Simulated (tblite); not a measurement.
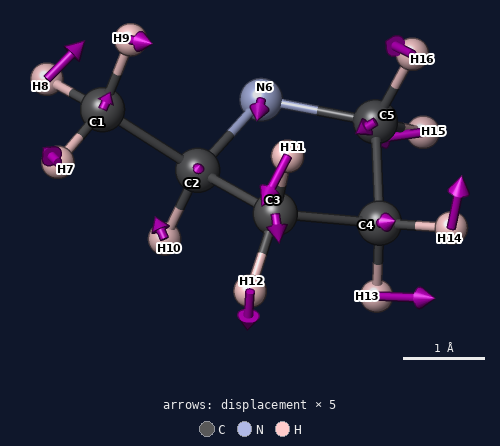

This is a relaxation of C5H10N (multiplicity 2). The starting structure is drawn; purple arrows show the displacements, magnified 5 times. The two geometries are superimposed by the best rigid fit.

Style: ball-and-stick. Shown from a free direction.

Method: GFN2-xTB geometry optimisation, gas phase (tblite). 

> Atoms of which element are displaced furthest, and by how much?

Hydrogen: up to 0.18 Å, against 0.08 Å for carbon.

> What happened in the run?

The atom that moves furthest after the best rigid fit is H13 (0.18 Å). Largest moves by element: H 0.18 Å, C 0.08 Å, N 0.06 Å. Among the contacts that change: C2–N6 1.473 → 1.416 Å, C5–N6 1.462 → 1.410 Å, C2–C3 1.512 → 1.545 Å, C4–H13 1.114 → 1.091 Å. Among the angles between lasting bonds that change: N6–C5–H15 113.3° → 109.7°, C4–C5–H15 111.1° → 114.0°, C2–C3–H11 111.9° → 109.2°. The energy falls by 17.2 kJ/mol in 46 geometry steps.

Timing: the GFN2-xTB geometry optimisation behind this (16 atoms in its input) took 0.33 s of wall time on one thread of Intel Xeon Platinum 8488C, with a peak memory of 0.18 GiB. The host was shared with other jobs, which can slow a run.
